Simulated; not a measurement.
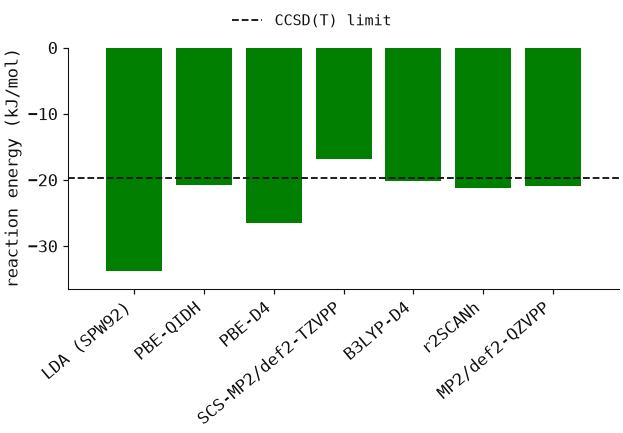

Electronic reaction energy of BGeH₄OF (B[O][GeH2][F]) + C₂H₇N (CCN) → C₂H₈BN (BNCC) + GeH₃OF ([OH][GeH2][F]) (SMILES in brackets) at several levels (functionals in def2-TZVPP unless a basis is named), isolated molecules at PBE0-D4 triple-zeta geometries, minima by their frequencies, no zero-point or thermal terms. The line is frozen-core CCSD(T) at the basis limit (MP2 extrapolated from triple and quadruple zeta, plus CCSD(T) less MP2 in a smaller set). PBE-QIDH holds a correlation term that converges slowly with the basis, so part of the distance to the limit is basis error. No dispersion term is added to PBE-QIDH and r2SCANh. The distance of SCS-MP2/def2-TZVPP and MP2/def2-QZVPP to the limit includes basis error.

Which level comes closest to the line (CCSD(T) limit), and which misses most?

Closest B3LYP-D4 (−20.1 kJ/mol), against −19.7 kJ/mol; farthest LDA (SPW92) (−33.8 kJ/mol).

Give the values.

```
             level  kJ/mol  less CCSD(T) limit
       LDA (SPW92)   −33.8               −14.1
          PBE-QIDH   −20.8                −1.1
            PBE-D4   −26.6                −6.9
SCS-MP2/def2-TZVPP   −16.9                 2.8
          B3LYP-D4   −20.1                −0.4
           r2SCANh   −21.2                −1.5
    MP2/def2-QZVPP   −20.9                −1.2
     CCSD(T) limit   −19.7                 0.0
```

Caveats: no scalar relativity up to krypton; outer-core shells are correlated without core-valence functions, which makes the correlated values less sure; one conformer of each flexible molecule.
